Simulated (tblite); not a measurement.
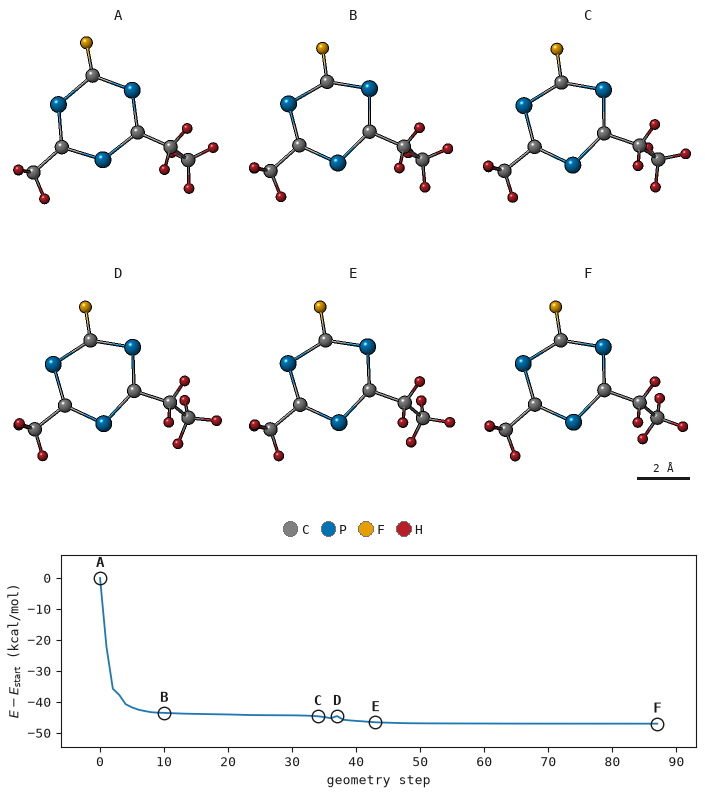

Frames of a relaxation of C$_{6}$H$_{8}$FP$_{3}$, marked on the history of the run. The picture is a ball-and-stick view, seen face on.

Theory: GFN2-xTB geometry optimisation, gas phase in tblite. 

**Describe the path.**

An H atom moves most after the best rigid fit: 0.89 Å. Largest moves by element: H 0.89 Å, C 0.28 Å, F 0.25 Å, P 0.21 Å. Among the contacts that change: C–C 1.468 → 1.513 Å, C–H 1.121 → 1.089 Å, C–C 1.490 → 1.511 Å, C–P 1.754 → 1.737 Å. Among the angles between lasting bonds that change: C–P–C 124.0° → 103.9°, P–C–P 118.3° → 138.3°, P–C–P 114.3° → 132.9°. Groups turn about C–C by about 60°. After 87 geometry steps the energy has fallen by 47.0 kcal/mol. The run took 0.88 s on 1 thread of Arm Neoverse V1, on a shared host. From step 0 to 10: a C atom moves most (0.25 Å), energy −43.5 kcal/mol. From step 10 to 34: an H atom moves most (0.27 Å), energy −1.09 kcal/mol. From step 34 to 37: an H atom moves most (0.38 Å), energy +0.07 kcal/mol. From step 37 to 43: an H atom moves most (0.12 Å), energy −2.01 kcal/mol. From step 43 to 87: an H atom moves most (0.22 Å), energy −0.45 kcal/mol.
